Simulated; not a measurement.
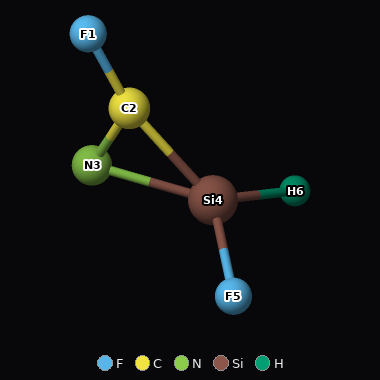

The system is CHF₂NSi (SMILES FC1=N[SiH]1F) with the probe Na+; the picture shows it without the atoms that are moved over the map. The probe is moved over a plane parallel to the molecule's main plane, 3.41 Å above it. First axis: x of the probe's Na atom. Second axis: y of the probe's Na atom. Nothing is relaxed (molecule and probe rigid). The scan uses a 21 × 17 grid. Points are written as (first, second). Energies: kcal/mol, counted from the lowest grid point. These are results of an electronic-structure code, RHF/def2-SVP, not measurements.

Range: x of the probe's Na atom from −3.60 to 3.60 Å; y of the probe's Na atom from −2.88 to 2.88 Å.

Q: What will the energy surface look like?

A: The lowest grid point is at (−0.72 Å, −1.80 Å) [nearest 1 N at 3.27 Å]. No other kind of well shows on this grid. The highest grid point, (3.60 Å, −2.88 Å), lies 13.1 kcal/mol above the lowest. Near the minimum the curvatures are about 0.15 and 0.18 eV/Å² along the soft and the stiff direction.

```tsv
y of the probe's Na atom ↓, x of the probe's Na atom →	−3.60	−2.88	−2.16	−1.44	−0.72	0.00	0.72	1.44	2.16	2.88	3.60
2.52	10.6	10.3	10.5	11.1	11.7	12.1	11.8	11.3	10.8	10.8	11.4
1.80	9.4	8.9	8.9	9.6	10.4	10.8	10.5	9.7	9.1	9.3	10.1
1.08	8.2	7.3	7.2	7.7	8.6	9.1	9.0	8.3	7.8	8.0	9.2
0.36	7.2	6.0	5.4	5.5	6.2	7.0	7.4	7.3	7.2	7.7	9.0
−0.36	6.6	4.9	3.6	3.0	3.3	4.4	5.7	6.7	7.5	8.4	9.7
−1.08	6.5	4.4	2.4	1.0	0.8	2.1	4.4	6.6	8.3	9.6	10.8
−1.80	6.7	4.5	2.2	0.4	0.0	1.3	4.0	6.9	9.2	10.8	11.9
−2.52	7.4	5.4	3.2	1.6	1.2	2.4	4.9	7.8	10.1	11.7	12.8
```

The table holds every second grid line.

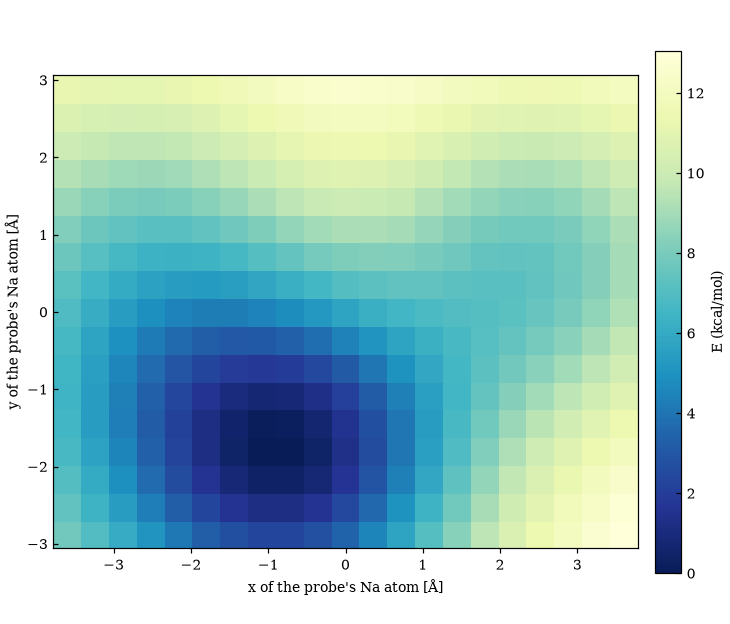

The picture shows one coloured cell a grid point.

The whole map (357 points run) took 9.6 min on 1 thread of Intel(R) Xeon(R) Platinum 8375C CPU @ 2.90GHz (Ice Lake), with other jobs on the host.
